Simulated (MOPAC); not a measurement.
# Geometry relaxation of C$_{2}$H$_{6}$FNSi (part 1 of 2)

The run: geometry relaxation of C$_{2}$H$_{6}$FNSi, SMILES FC1CN[SiH2]1. Method and program: PM7-, closed shell, COSMO solvent (MOPAC 23.2.5).

The geometry comes from this level: GFN2-xTB.

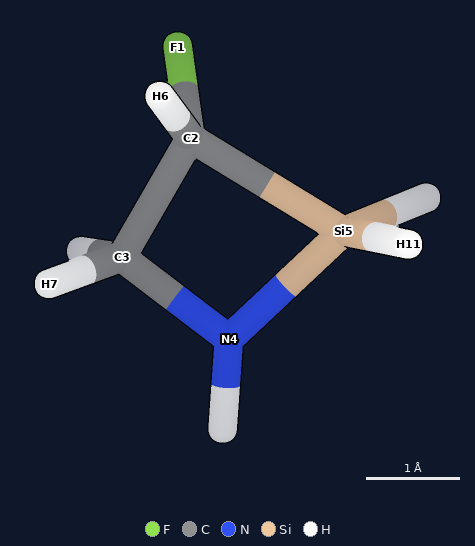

Fig. 1: The structure as given in the input (stick view, seen on its broad side; atoms are numbered from 1 in the order of the input).

### The input (mol.mop)
```
PM7- C.I.=(9,3) MECI SINGLET GNORM=0.1 LBFGS PECI EPS=80 CYCLES=200 MMOK NSPA=162 AUX(PRECISION=6) THREADS=1
PM7- optimise

F  -0.28037 1  1.94823 1  0.86028 1
C   0.43028 1  0.90057 1  0.30613 1
C   0.14994 1 -0.43067 1  1.00926 1
N  -0.29460 1 -1.14866 1 -0.17675 1
Si -0.29437 1  0.13624 1 -1.31351 1
H   1.47746 1  1.20374 1  0.33227 1
H   1.03078 1 -0.89103 1  1.46636 1
H  -0.63085 1 -0.32488 1  1.76836 1
H  -0.66794 1 -2.08018 1 -0.10659 1
H  -1.56651 1  0.72399 1 -1.72729 1
H   0.64618 1 -0.03736 1 -2.41852 1
```

### File mol.xyz
```
11
PM7- optimise
F     -0.280370     1.948230     0.860280
C      0.430280     0.900570     0.306130
C      0.149940    -0.430670     1.009260
N     -0.294600    -1.148660    -0.176750
Si    -0.294370     0.136240    -1.313510
H      1.477460     1.203740     0.332270
H      1.030780    -0.891030     1.466360
H     -0.630850    -0.324880     1.768360
H     -0.667940    -2.080180    -0.106590
H     -1.566510     0.723990    -1.727290
H      0.646180    -0.037360    -2.418520
```

Launched with:
```bash
obabel mol.xyz -omop -xk "PM7- C.I.=(9,3) MECI SINGLET GNORM=0.1 LBFGS PECI EPS=80 CYCLES=200 MMOK NSPA=162 AUX(PRECISION=6) THREADS=1" -O mol.mop
mopac mol.mop
```

### Log
```
MOPAC v23.2.5
PM7- CALCULATION RESULTS

 *  PM7        - The PM7 Hamiltonian to be used
 *  MMOK       - APPLY MM CORRECTION TO CONH BARRIER
 *  SINGLET    - SPIN STATE DEFINED AS A SINGLET
 *  C.I.=(N,M) - 3 DOUBLY FILLED LEVELS USED IN A C.I. INVOLVING 9 M.O.'S
 *  EPS=80     - USE COSMO IMPLICIT SOLVATION MODEL
 *  NSPA=  162
 *  LBFGS      - USE THE LBFGS GEOMETRY OPTIMIZER
 *  PECI       - SINGLE AND PAIRED ELECTRON EXCITATIONS ONLY
 *  THREADS=1  - MULTI-THREADING NOT USED
 *  CYCLES=    - DO A MAXIMUM OF 200 STEPS
 *  GNORM      - EXIT WHEN GRADIENT NORM DROPS BELOW 0.100
 *  AUX        - OUTPUT AUXILIARY INFORMATION
 *  MECI       - M.E.C.I. WORKING TO BE PRINTED
PM7- C.I.=(9,3) MECI SINGLET GNORM=0.1 LBFGS PECI EPS=80 CYCLES=200 MMOK NSPA=162 AUX(PRECISION=6) THREADS=1
 PM7- optimise

   ATOM   CHEMICAL          X               Y               Z
  NUMBER   SYMBOL      (ANGSTROMS)     (ANGSTROMS)     (ANGSTROMS)

     1       F         -0.28037000  *   1.94823000  *   0.86028000  *
     2       C          0.43028000  *   0.90057000  *   0.30613000  *
     3       C          0.14994000  *  -0.43067000  *   1.00926000  *
     4       N         -0.29460000  *  -1.14866000  *  -0.17675000  *
     5      Si         -0.29437000  *   0.13624000  *  -1.31351000  *
     6       H          1.47746000  *   1.20374000  *   0.33227000  *
     7       H          1.03078000  *  -0.89103000  *   1.46636000  *
     8       H         -0.63085000  *  -0.32488000  *   1.76836000  *
     9       H         -0.66794000  *  -2.08018000  *  -0.10659000  *
    10       H         -1.56651000  *   0.72399000  *  -1.72729000  *
    11       H          0.64618000  *  -0.03736000  *  -2.41852000  *

          CARTESIAN COORDINATES

    NO.       ATOM           X           Y           Z

     1         F         -0.2804      1.9482      0.8603
     2         C          0.4303      0.9006      0.3061
     3         C          0.1499     -0.4307      1.0093
     4         N         -0.2946     -1.1487     -0.1768
     5        Si         -0.2944      0.1362     -1.3135
     6         H          1.4775      1.2037      0.3323
     7         H          1.0308     -0.8910      1.4664
     8         H         -0.6309     -0.3249      1.7684
     9         H         -0.6679     -2.0802     -0.1066
    10         H         -1.5665      0.7240     -1.7273
    11         H          0.6462     -0.0374     -2.4185

           Empirical Formula: C2 H6 N F Si  =    11 atoms

      MOLECULAR POINT GROUP   :   C1

 SINGLET STATE CALCULATION

      RHF CALCULATION, NO. OF DOUBLY OCCUPIED LEVELS = 15

          Geometry optimization using L-BFGS
 CYCLE:     1 TIME:   0.109 TIME LEFT:  2.00D  GRAD.:   109.706 HEAT: -42.56232
 CYCLE:     2 TIME:   0.102 TIME LEFT:  2.00D  GRAD.:   107.792 HEAT: -42.68019
 CYCLE:     3 TIME:   0.102 TIME LEFT:  2.00D  GRAD.:    36.093 HEAT: -46.72011
 CYCLE:     4 TIME:   0.125 TIME LEFT:  2.00D  GRAD.:   107.803 HEAT: -42.68024
 CYCLE:     5 TIME:   0.105 TIME LEFT:  2.00D  GRAD.:    36.097 HEAT: -46.72035
 CYCLE:     6 TIME:   0.102 TIME LEFT:  2.00D  GRAD.:    26.694 HEAT: -47.37024
 CYCLE:     7 TIME:   0.105 TIME LEFT:  2.00D  GRAD.:    24.332 HEAT: -48.40093
 CYCLE:     8 TIME:   0.102 TIME LEFT:  2.00D  GRAD.:    28.526 HEAT: -49.06787
 CYCLE:     9 TIME:   0.105 TIME LEFT:  2.00D  GRAD.:    25.256 HEAT: -49.66694
 CYCLE:    10 TIME:   0.102 TIME LEFT:  2.00D  GRAD.:    26.091 HEAT: -51.28237
 CYCLE:    11 TIME:   0.098 TIME LEFT:  2.00D  GRAD.:    18.477 HEAT: -51.57815
 CYCLE:    12 TIME:   0.102 TIME LEFT:  2.00D  GRAD.:    12.700 HEAT: -52.04123
 CYCLE:    13 TIME:   0.102 TIME LEFT:  2.00D  GRAD.:     9.116 HEAT: -52.43635
 CYCLE:    14 TIME:   0.102 TIME LEFT:  2.00D  GRAD.:    10.613 HEAT: -52.60620
 CYCLE:    15 TIME:   0.098 TIME LEFT:  2.00D  GRAD.:     5.803 HEAT: -52.76758
 CYCLE:    16 TIME:   0.102 TIME LEFT:  2.00D  GRAD.:     5.173 HEAT: -52.81712
 CYCLE:    17 TIME:   0.102 TIME LEFT:  2.00D  GRAD.:     5.771 HEAT: -52.81222
 CYCLE:    18 TIME:   0.098 TIME LEFT:  2.00D  GRAD.:     4.418 HEAT: -52.88195
 CYCLE:    19 TIME:   0.102 TIME LEFT:  2.00D  GRAD.:     4.169 HEAT: -52.92124
 CYCLE:    20 TIME:   0.098 TIME LEFT:  2.00D  GRAD.:     4.730 HEAT: -52.94399
 CYCLE:    21 TIME:   0.098 TIME LEFT:  2.00D  GRAD.:     3.055 HEAT: -52.95528
 CYCLE:    22 TIME:   0.102 TIME LEFT:  2.00D  GRAD.:     3.658 HEAT: -52.95902
 CYCLE:    23 TIME:   0.098 TIME LEFT:  2.00D  GRAD.:     4.937 HEAT: -52.95832
 CYCLE:    24 TIME:   0.098 TIME LEFT:  2.00D  GRAD.:     7.108 HEAT: -52.98064
 CYCLE:    25 TIME:   0.098 TIME LEFT:  2.00D  GRAD.:     5.062 HEAT: -53.01162
 CYCLE:    26 TIME:   0.102 TIME LEFT:  2.00D  GRAD.:     4.009 HEAT: -53.05184
 CYCLE:    27 TIME:   0.098 TIME LEFT:  2.00D  GRAD.:     4.249 HEAT: -53.10605
 CYCLE:    28 TIME:   0.098 TIME LEFT:  2.00D  GRAD.:     6.859 HEAT: -53.13474
 CYCLE:    29 TIME:   0.098 TIME LEFT:  2.00D  GRAD.:     5.043 HEAT: -53.17446
 CYCLE:    30 TIME:   0.102 TIME LEFT:  2.00D  GRAD.:     6.941 HEAT: -53.11221
 CYCLE:    31 TIME:   0.098 TIME LEFT:  2.00D  GRAD.:     1.834 HEAT: -53.14626
 CYCLE:    32 TIME:   0.098 TIME LEFT:  2.00D  GRAD.:     1.466 HEAT: -53.15206
 CYCLE:    33 TIME:   0.098 TIME LEFT:  2.00D  GRAD.:     1.525 HEAT: -53.15167
 CYCLE:    34 TIME:   0.098 TIME LEFT:  2.00D  GRAD.:     1.800 HEAT: -53.14938
 CYCLE:    35 TIME:   0.098 TIME LEFT:  2.00D  GRAD.:     1.542 HEAT: -53.14095
 CYCLE:    36 TIME:   0.098 TIME LEFT:  2.00D  GRAD.:     1.112 HEAT: -53.13285
 CYCLE:    37 TIME:   0.098 TIME LEFT:  2.00D  GRAD.:     1.796 HEAT: -53.12466
 CYCLE:    38 TIME:   0.102 TIME LEFT:  2.00D  GRAD.:     1.111 HEAT: -53.13011
 CYCLE:    39 TIME:   0.098 TIME LEFT:  2.00D  GRAD.:     1.097 HEAT: -53.13954
 CYCLE:    40 TIME:   0.098 TIME LEFT:  2.00D  GRAD.:     1.757 HEAT: -53.14631
 CYCLE:    41 TIME:   0.102 TIME LEFT:  2.00D  GRAD.:     3.420 HEAT: -53.14555
 CYCLE:    42 TIME:   0.098 TIME LEFT:  2.00D  GRAD.:     1.444 HEAT: -53.13897
 CYCLE:    43 TIME:   0.102 TIME LEFT:  2.00D  GRAD.:     0.990 HEAT: -53.12931
 CYCLE:    44 TIME:   0.102 TIME LEFT:  2.00D  GRAD.:     1.184 HEAT: -53.12585
 CYCLE:    45 TIME:   0.098 TIME LEFT:  2.00D  GRAD.:     1.410 HEAT: -53.11434
 CYCLE:    46 TIME:   0.102 TIME LEFT:  2.00D  GRAD.:     2.008 HEAT: -53.10520
 CYCLE:    47 TIME:   0.102 TIME LEFT:  2.00D  GRAD.:     1.946 HEAT: -53.09008
 CYCLE:    48 TIME:   0.102 TIME LEFT:  2.00D  GRAD.:     2.099 HEAT: -53.07724
 CYCLE:    49 TIME:   0.102 TIME LEFT:  2.00D  GRAD.:     2.324 HEAT: -53.06783
 CYCLE:    50 TIME:   0.102 TIME LEFT:  2.00D  GRAD.:     2.856 HEAT: -53.05254
 CYCLE:    51 TIME:   0.102 TIME LEFT:  2.00D  GRAD.:     3.361 HEAT: -53.03069
 CYCLE:    52 TIME:   0.102 TIME LEFT:  2.00D  GRAD.:     4.272 HEAT: -53.00145
 CYCLE:    53 TIME:   0.098 TIME LEFT:  2.00D  GRAD.:     4.905 HEAT: -52.96642
 CYCLE:    54 TIME:   0.102 TIME LEFT:  2.00D  GRAD.:     7.208 HEAT: -52.92431
 CYCLE:    55 TIME:   0.102 TIME LEFT:  2.00D  GRAD.:     8.949 HEAT: -52.87999
 CYCLE:    56 TIME:   0.102 TIME LEFT:  2.00D  GRAD.:     8.697 HEAT: -52.83488
 CYCLE:    57 TIME:   0.102 TIME LEFT:  2.00D  GRAD.:     7.876 HEAT: -52.79669
 CYCLE:    58 TIME:   0.102 TIME LEFT:  2.00D  GRAD.:    23.099 HEAT: -52.69741
 CYCLE:    59 TIME:   0.098 TIME LEFT:  2.00D  GRAD.:    10.339 HEAT: -52.96342

           HEAT OF FORMATION IS ESSENTIALLY STATIONARY

          CURRENT BEST VALUE OF HEAT OF FORMATION =    -53.174464

 PM7- C.I.=(9,3) MECI SINGLET GNORM=0.1 LBFGS PECI EPS=80 CYCLES=200 MMOK NSPA=162 AUX(PRECISION=6) THREADS=1
 PM7- optimise

  F    -0.38991302 +1   1.87330475 +1   0.75963023 +1
  C     0.44509115 +1   0.92321557 +1   0.28555029 +1
  C     0.19758255 +1  -0.45887863 +1   0.98591844 +1
  N    -0.27937828 +1  -1.28947243 +1  -0.17968677 +1
 Si    -0.22020898 +1   0.14504665 +1  -1.29946508 +1
  H     1.50062243 +1   1.28820013 +1   0.35904688 +1
  H     1.13615371 +1  -0.90957162 +1   1.38852657 +1
  H    -0.50092058 +1  -0.41440301 +1   1.84372268 +1
  H    -1.14017721 +1  -1.80301527 +1   0.00382661 +1
  H    -1.48990619 +1   0.66028607 +1  -1.77436720 +1
  H     0.74105950 +1  -0.01471814 +1  -2.37270275 +1

 -------------------------------------------------------------------------------
 PM7- C.I.=(9,3) MECI SINGLET GNORM=0.1 LBFGS PECI EPS=80 CYCLES=200 MMOK NSPA=162 AUX(PRECISION=6) THREADS=1
 PM7- optimise

     HERBERTS TEST WAS SATISFIED IN BFGS
     SCF FIELD WAS ACHIEVED

                              PM7- CALCULATION

          FINAL HEAT OF FORMATION =        -53.17446 KCAL/MOL =    -222.48196 KJ/MOL
          VAN DER WAALS AREA      =        123.06 SQUARE ANGSTROMS

          DIELECTRIC ENERGY       =         -0.27257 EV
          COSMO AREA              =        123.06 SQUARE ANGSTROMS
          COSMO VOLUME            =        115.15 CUBIC ANGSTROMS

          GRADIENT NORM           =          5.04300          =       1.52052 PER ATOM
          IONIZATION POTENTIAL    =          9.823833 EV          STATE:   1 SINGLET A
          HOMO LUMO ENERGIES (EV) =         -9.824  0.071
          NO. OF FILLED LEVELS    =         15
          MOLECULAR WEIGHT        =         91.1600         POINT GROUP:  C1

          MOLECULAR DIMENSIONS (Angstroms)

            Atom       Atom       Distance
            H    11    H     8     4.41367
            H     9    H     6     4.02345
            H     7    H    10     3.46757

          SCF CALCULATIONS        =         62

          WALL-CLOCK TIME         =      6.062 SECONDS
          COMPUTATION TIME        =      6.057 SECONDS

       FINAL  POINT  AND  DERIVATIVES

   PARAMETER     ATOM    TYPE            VALUE        GRADIENT
      1          1  F    CARTESIAN X    -0.389913      0.724479  KCAL/ANGSTROM
      2          1  F    CARTESIAN Y     1.873305     -1.015076  KCAL/ANGSTROM
      3          1  F    CARTESIAN Z     0.759630     -0.606581  KCAL/ANGSTROM
      4          2  C    CARTESIAN X     0.445091     -1.505892  KCAL/ANGSTROM
      5          2  C    CARTESIAN Y     0.923216      0.598096  KCAL/ANGSTROM
      6          2  C    CARTESIAN Z     0.285550     -0.047131  KCAL/ANGSTROM
      7          3  C    CARTESIAN X     0.197583     -1.273855  KCAL/ANGSTROM
      8          3  C    CARTESIAN Y    -0.458879      2.061535  KCAL/ANGSTROM
      9          3  C    CARTESIAN Z     0.985918      1.069851  KCAL/ANGSTROM
     10          4  N    CARTESIAN X    -0.279378      0.096394  KCAL/ANGSTROM
     11          4  N    CARTESIAN Y    -1.289472     -1.800877  KCAL/ANGSTROM
     12          4  N    CARTESIAN Z    -0.179687     -1.157416  KCAL/ANGSTROM
     13          5 Si    CARTESIAN X    -0.220209     -0.156717  KCAL/ANGSTROM
     14          5 Si    CARTESIAN Y     0.145047      1.082421  KCAL/ANGSTROM
     15          5 Si    CARTESIAN Z    -1.299465     -1.061675  KCAL/ANGSTROM
     16          6  H    CARTESIAN X     1.500622      1.084316  KCAL/ANGSTROM
     17          6  H    CARTESIAN Y     1.288200     -0.253533  KCAL/ANGSTROM
     18          6  H    CARTESIAN Z     0.359047      0.869078  KCAL/ANGSTROM
     19          7  H    CARTESIAN X     1.136154      0.531245  KCAL/ANGSTROM
     20          7  H    CARTESIAN Y    -0.909572     -0.023457  KCAL/ANGSTROM
     21          7  H    CARTESIAN Z     1.388527      0.581965  KCAL/ANGSTROM
     22          8  H    CARTESIAN X    -0.500921      1.300633  KCAL/ANGSTROM
     23          8  H    CARTESIAN Y    -0.414403     -0.572926  KCAL/ANGSTROM
     24          8  H    CARTESIAN Z     1.843723     -0.254986  KCAL/ANGSTROM
     25          9  H    CARTESIAN X    -1.140177     -0.420565  KCAL/ANGSTROM
     26          9  H    CARTESIAN Y    -1.803015     -0.187702  KCAL/ANGSTROM
     27          9  H    CARTESIAN Z     0.003827      0.551952  KCAL/ANGSTROM
     28         10  H    CARTESIAN X    -1.489906     -0.243049  KCAL/ANGSTROM
     29         10  H    CARTESIAN Y     0.660286     -0.738401  KCAL/ANGSTROM
     30         10  H    CARTESIAN Z    -1.774367     -0.410161  KCAL/ANGSTROM
     31         11  H    CARTESIAN X     0.741059     -0.137006  KCAL/ANGSTROM
     32         11  H    CARTESIAN Y    -0.014718      0.849909  KCAL/ANGSTROM
     33         11  H    CARTESIAN Z    -2.372703      0.465103  KCAL/ANGSTROM

   ATOM   CHEMICAL          X               Y               Z
  NUMBER   SYMBOL      (ANGSTROMS)     (ANGSTROMS)     (ANGSTROMS)

     1       F         -0.38991302  *   1.87330475  *   0.75963023  *
     2       C          0.44509115  *   0.92321557  *   0.28555029  *
     3       C          0.19758255  *  -0.45887863  *   0.98591844  *
     4       N         -0.27937828  *  -1.28947243  *  -0.17968677  *
     5      Si         -0.22020898  *   0.14504665  *  -1.29946508  *
     6       H          1.50062243  *   1.28820013  *   0.35904688  *
     7       H          1.13615371  *  -0.90957162  *   1.38852657  *
     8       H         -0.50092058  *  -0.41440301  *   1.84372268  *
     9       H         -1.14017721  *  -1.80301527  *   0.00382661  *
    10       H         -1.48990619  *   0.66028607  *  -1.77436720  *
    11       H          0.74105950  *  -0.01471814  *  -2.37270275  *

                             CARTESIAN COORDINATES

   1    F       -0.389913015     1.873304746     0.759630232
   2    C        0.445091148     0.923215566     0.285550295
   3    C        0.197582551    -0.458878628     0.985918437
   4    N       -0.279378284    -1.289472425    -0.179686772
   5   Si       -0.220208978     0.145046652    -1.299465081
   6    H        1.500622434     1.288200134     0.359046883
   7    H        1.136153710    -0.909571623     1.388526572
   8    H       -0.500920578    -0.414403013     1.843722675
   9    H       -1.140177205    -1.803015271     0.003826612
  10    H       -1.489906187     0.660286074    -1.774367198
  11    H        0.741059497    -0.014718140    -2.372702752

           Empirical Formula: C2 H6 N F Si  =    11 atoms

      MOLECULAR POINT GROUP   :   C1

                  EIGENVALUES
 -40.84173 -35.66704 -26.12234 -21.27017 -18.09112 -17.52325 -16.71519 -16.05846
 -15.27477 -14.48645 -13.61270 -13.16422 -12.11586 -11.13103  -9.82383   0.07089
   1.61970   2.31412   3.19379   3.34453   3.64958   5.13727   5.45660   5.85330
   6.36836   7.41941  21.45689  21.98570  22.20126  22.37151  23.04379

              NET ATOMIC CHARGES AND DIPOLE CONTRIBUTIONS

  ATOM NO.   TYPE          CHARGE      No. of ELECS.   s-Pop       p-Pop       d-Pop
    1          F          -0.220000        7.2200     1.96606     5.25394
    2          C          -0.089902        4.0899     1.12665     2.96325
    3          C          -0.130911        4.1309     1.06980     3.06111
    4          N          -0.695199        5.6952     1.67121     4.02399
    5         Si           0.189534        3.8105     0.88609     2.73437     0.19000
    6          H           0.172926        0.8271     0.82707
    7          H           0.163278        0.8367     0.83672
    8          H           0.158748        0.8413     0.84125
    9          H           0.295622        0.7044     0.70438
   10          H           0.079951        0.9200     0.92005
   11          H           0.075952        0.9240     0.92405
 DIPOLE           X         Y         Z       TOTAL
 POINT-CHG.     0.663     0.077    -0.877     1.102
 HYBRID        -0.835    -0.035     0.986     1.293
 SUM           -0.173     0.042     0.108     0.208

          ATOMIC ORBITAL ELECTRON POPULATIONS

     Atom    s        px        py        pz      x^2-y^2     xz        z^2       yz        xy
    1  F   1.96606   1.72539   1.63089   1.89765
    2  C   1.12665   1.00099   0.87800   1.08426
    3  C   1.06980   1.14171   0.95192   0.96748
    4  N   1.67121   1.45812   1.34584   1.22003
    5 Si   0.88609   1.07916   0.72493   0.93027   0.03033   0.04787   0.03836   0.04606   0.02738
    6  H   0.82707
    7  H   0.83672
    8  H   0.84125
    9  H   0.70438
   10  H   0.92005
   11  H   0.92405

          MULTI-ELECTRON CONFIGURATION INTERACTION CALCULATION

          COMPONENT OF SPIN  =  0.0

           NO OF CONFIGURATIONS CONSIDERED = 55

 CONFIGURATIONS CONSIDERED IN C.I.
 M.O. NUMBER :        13  14  15  16  17  18  19  20  21
          ENERGY

              1        1   1   1   0   0   0   0   0   0
          0.0000       1   1   1   0   0   0   0   0   0

              2        1   1   1   0   0   0   0   0   0
          3.9206       1   1   0   1   0   0   0   0   0

              3        1   1   1   0   0   0   0   0   0
          5.4725       1   1   0   0   1   0   0   0   0

              4        1   1   1   0   0   0   0   0   0
          6.8129       1   1   0   0   0   1   0   0   0

              5        1   1   1   0   0   0   0   0   0
          7.5223       1   1   0   0   0   0   1   0   0

              6        1   1   1   0   0   0   0   0   0
          6.8714       1   1   0   0   0   0   0   1   0

              7        1   1   1   0   0   0   0   0   0
          6.1475       1   1   0   0   0   0   0   0   1

              8        1   1   1   0   0   0   0   0   0
          4.8032       1   0   1   1   0   0   0   0   0

              9        1   1   1   0   0   0   0   0   0
          6.4101       1   0   1   0   1   0   0   0   0

             10        1   1   1   0   0   0   0   0   0
          7.2664       1   0   1   0   0   1   0   0   0

             11        1   1   1   0   0   0   0   0   0
          7.3365       1   0   1   0   0   0   1   0   0

             12        1   1   1   0   0   0   0   0   0
          7.3783       1   0   1   0   0   0   0   1   0

             13        1   1   1   0   0   0   0   0   0
          7.9043       1   0   1   0   0   0   0   0   1

             14        1   1   1   0   0   0   0   0   0
          6.2238       0   1   1   1   0   0   0   0   0

             15        1   1   1   0   0   0   0   0   0
          7.6684       0   1   1   0   1   0   0   0   0

             16        1   1   1   0   0   0   0   0   0
          8.8156       0   1   1   0   0   1   0   0   0

             17        1   1   1   0   0   0   0   0   0
          8.9727       0   1   1   0   0   0   1   0   0

             18        1   1   1   0   0   0   0   0   0
          8.5942       0   1   1   0   0   0   0   1   0

             19        1   1   1   0   0   0   0   0   0
          8.6198       0   1   1   0   0   0   0   0   1

             20        1   1   0   1   0   0   0   0   0
          3.9206       1   1   1   0   0   0   0   0   0

             21        1   1   0   1   0   0   0   0   0
         12.1025       1   1   0   1   0   0   0   0   0

             22        1   1   0   0   1   0   0   0   0
          5.4725       1   1   1   0   0   0   0   0   0

             23        1   1   0   0   1   0   0   0   0
         15.4007       1   1   0   0   1   0   0   0   0

             24        1   1   0   0   0   1   0   0   0
          6.8129       1   1   1   0   0   0   0   0   0

             25        1   1   0   0   0   1   0   0   0
         19.0829       1   1   0   0   0   1   0   0   0

             26        1   1   0   0   0   0   1   0   0
          7.5223       1   1   1   0   0   0   0   0   0

             27        1   1   0   0   0   0   1   0   0
         20.7059       1   1   0   0   0   0   1   0   0
```
